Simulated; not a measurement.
# CH2O2S2: ladder of methods at one geometry in Python

How do the methods compare on CH2O2S2, in result and in cost? Aim: a ladder of methods at one geometry, for CH2O2S2, run from a script.

All numbers are computed with an electronic-structure code through its Python package. The levels of theory stand in the script.

## (1) The system

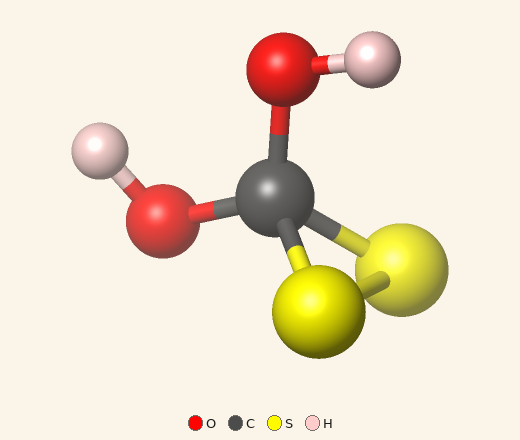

The starting structure, viewed from a chosen angle; oxygen red, carbon dark grey, sulfur yellow, hydrogen pink.

The script holds or builds the structure itself.

## (2) The code

Input file methods.py:

```python
'''CH2O2S2 at several levels of theory.'''

from pathlib import Path

import dft as az
import numpy as np
from rdkit import Chem
from rdkit.Chem import AllChem

SETTINGS = {
    'basis_set': 'cc-pVDZ',
}

# a force-field geometry from the SMILES
rd = Chem.AddHs(Chem.MolFromSmiles('OC1(O)SS1'))
AllChem.EmbedMolecule(rd, randomSeed=89)
AllChem.UFFOptimizeMolecule(rd)
system = az.Crystal.molecule()
for atom, xyz in zip(rd.GetAtoms(), rd.GetConformer().GetPositions()):
    system = system.atom(atom.GetSymbol(), xyz.round(5).tolist())

calculation = system.calculation().basis(gaussian=SETTINGS['basis_set'])

print('functional    E (Ha)        dipole (D)   HOMO (eV)  LUMO (eV)')
for name in ['blyp', 'revpbe', 'hf', 'lda']:
    report = calculation.functional(name).forces().orbitals().run(threads=1, runs_dir='runs').report
    lines = Path(report['orbitals_path']).read_text().splitlines()
    field_of = lambda key: [line.split('=')[1].strip() for line in lines if line.startswith(key)]
    orbitals = [(27.211386 * float(e), s, float(n)) for e, s, n in zip(field_of('Ene='), field_of('Spin='), field_of('Occup='))]
    homo = max(e for e, _, n in orbitals if n > 0.5)
    lumo = min(e for e, _, n in orbitals if n < 0.5)
    dipole = 4.803205 * np.linalg.norm(report['charge_distribution']['dipole_moment_e_ang'])
    print(f'{name:10s} {report["free_energy_ev"] / 27.211386246:14.6f} {dipole:9.3f} {homo:11.3f} {lumo:10.3f}')
```

## (3) The input behind the calls

The engine receives this input (first run):

```yaml
crystal:
  periodic: [false, false, false]
  atoms:
    - { symbol: O, position_ang: [1.04458, -0.4961, 0.62232] }
    - { symbol: C, position_ang: [-0.02059, 0.17503, 0.01298] }
    - { symbol: O, position_ang: [-0.91212, -0.62805, -0.70573] }
    - { symbol: S, position_ang: [0.42208, 1.68723, -0.79864] }
    - { symbol: S, position_ang: [-0.78679, 1.40928, 1.02837] }
    - { symbol: H, position_ang: [1.56348, -0.90159, -0.11915] }
    - { symbol: H, position_ang: [-1.31064, -1.2458, -0.04016] }
basis:
  gaussian:
    orbitals: cc-pVDZ
hamiltonian:
  xc: blyp
output:
  orbitals: {}
  forces: true
```

## (4) The run

Launch:

```
python methods.py
```

The log of the run:

```text
functional    E (Ha)        dipole (D)   HOMO (eV)  LUMO (eV)
blyp          -986.068275     2.059      -4.840     -3.221
revpbe        -985.916214     2.147      -5.020     -3.363
hf            -983.775449     2.066      -9.380      0.978
lda           -981.961948     2.184      -5.113     -3.571
```

It took 8.4 s on 1 thread of Arm Neoverse V2, shared host; peak memory 0.29 GiB.

## (5) Inputs of later runs

The engine's inputs for the other runs:

Run 2, against run 1:

```diff
@@ -15 +15 @@
-  xc: blyp
+  xc: revpbe
```

Run 3, against run 1:

```diff
@@ -15 +15 @@
-  xc: blyp
+  xc: hf
```

Run 4, against run 1:

```diff
@@ -15 +15 @@
-  xc: blyp
+  xc: lda
```

## (6) Run by run

From the records of these 4 runs:

| run | functional | energy (eV) | SCF cycles | CPU time (s) |
| --- | --- | --- | --- | --- |
| 1 | blyp | -26832.2847 | 18 | 2.6 |
| 2 | revpbe | -26828.1469 | 18 | 2.3 |
| 3 | hf | -26769.8937 | 12 | 1.5 |
| 4 | lda | -26720.5458 | 18 | 1.5 |

Totals under unlike functionals or potentials can't be compared directly.

The fields below are those of run 1.

## (7) The molecule's orbitals and density

The fields below are evaluated on a grid from the run's orbitals.

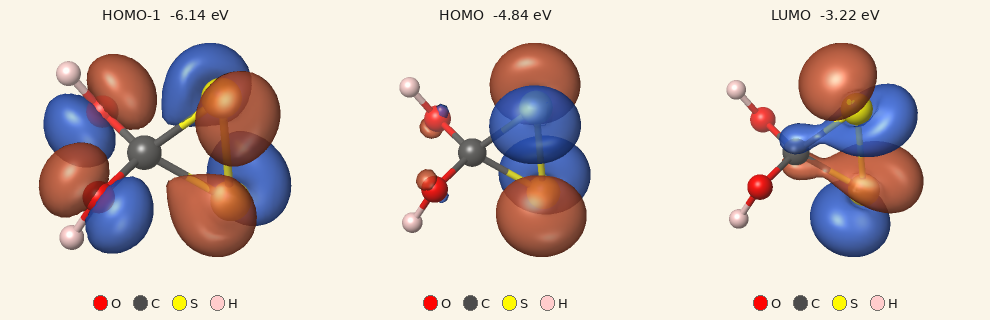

Frontier orbitals at BLYP/cc-pVDZ; each surface holds 70 % of the orbital's density, blue and red mark the sign.

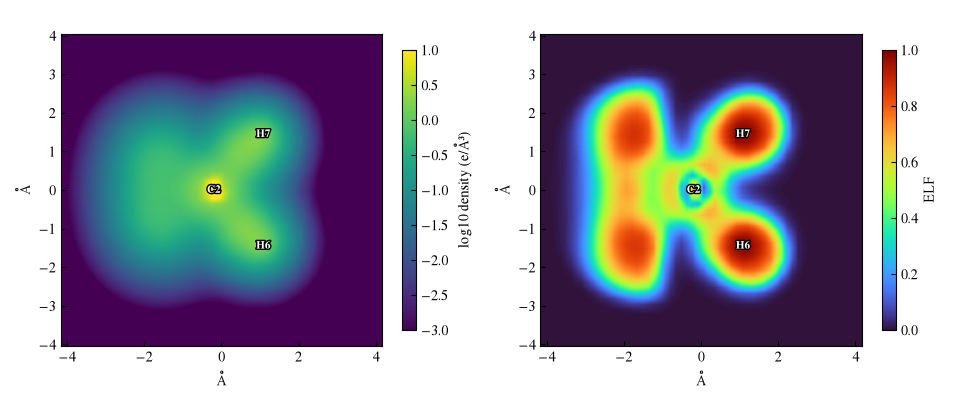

Density (left) and ELF (right) in a plane through or near 3 of the atoms.

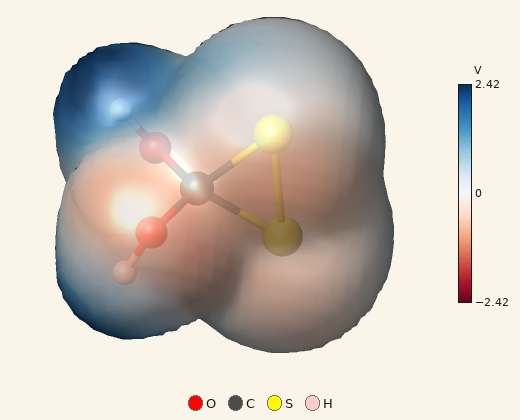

Electrostatic potential on the surface of density 0.002 e/bohr³; red is low, blue high. It runs from -1.12 V near O1 to 2.42 V near H6.

## (8) Results

| quantity | value |
| --- | --- |
| runs compared | 4 |
| HOMO-LUMO gap of the mean field (BLYP/cc-pVDZ) | 1.62 eV |

All 4 runs converged, in 12 to 18 cycles. Notes:
- The geometry is a force-field or estimated start, not a minimum of this method, and the basis set is short of its limit. A lower total doesn't mark the better method: functionals have no common bound, and MP2 and coupled cluster aren't variational.
- Levels such as HOMO and LUMO are orbital energies: with these approximate functionals they aren't the ionisation energy and electron affinity, and their gap isn't the fundamental gap.
- For Al to Cl the sets with a tight d function, cc-pV(X+d)Z, are usual.
